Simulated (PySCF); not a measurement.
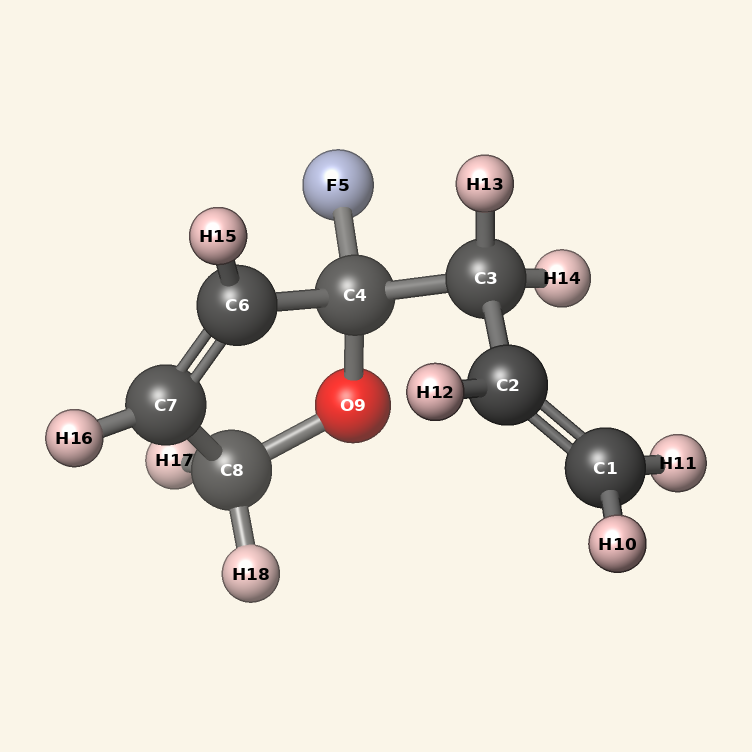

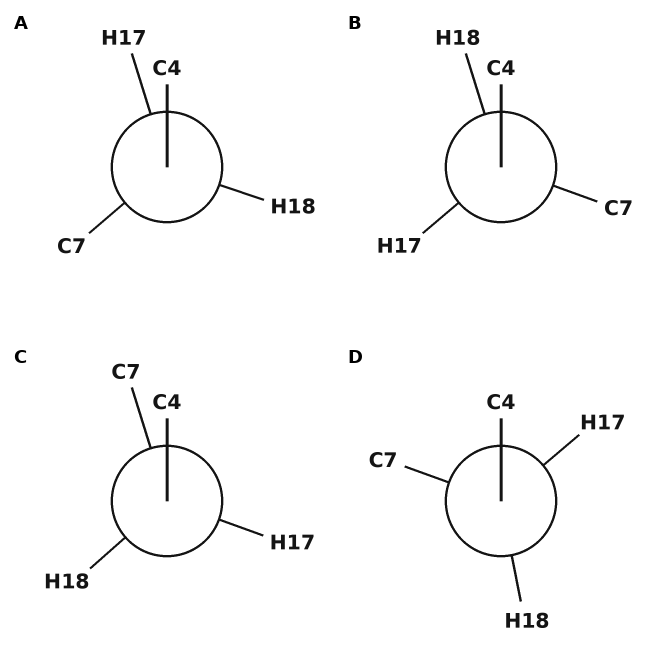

Distant atoms are faded towards the background colour. Bonds that would overlap in a projection are set slightly apart. Geometry: an end point of a reaction path computed with GFN2-xTB.

**Which Newman projection shows the view along O9–C8, with O9 in front?**

C. The torsion angle C4–O9–C8–C7 is −10°, synperiplanar (eclipsed).

The PBE0/pcSseg-1 NMR shielding run behind this (18 atoms in its input) took 30 s of wall time on one thread (processor not recorded).
